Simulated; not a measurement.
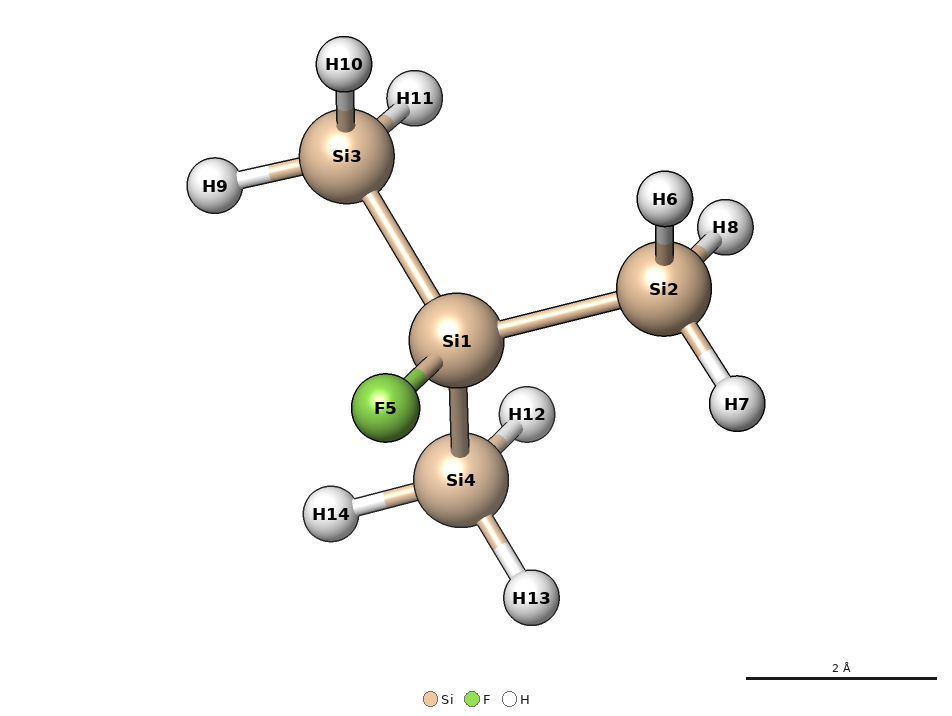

Atoms carry their numbers in the input. Computed geometry: PBE0-D4/def2-TZVP optimisation.

Which atoms are bonded, and how long are the bonds?

```
   bond  length (Å)
Si1–Si2       2.345
Si1–Si3       2.345
Si1–Si4       2.345
 Si1–F5       1.620
 Si2–H6       1.487
 Si2–H7       1.487
 Si2–H8       1.489
 Si3–H9       1.487
Si3–H10       1.487
Si3–H11       1.489
Si4–H12       1.489
Si4–H13       1.487
Si4–H14       1.487
```

Timing: the PBE0-D4/def2-TZVP relaxation behind this took 34 s on one NVIDIA H100 GPU, with 4 threads of AMD EPYC 7R13. Shared host and GPU; development build.
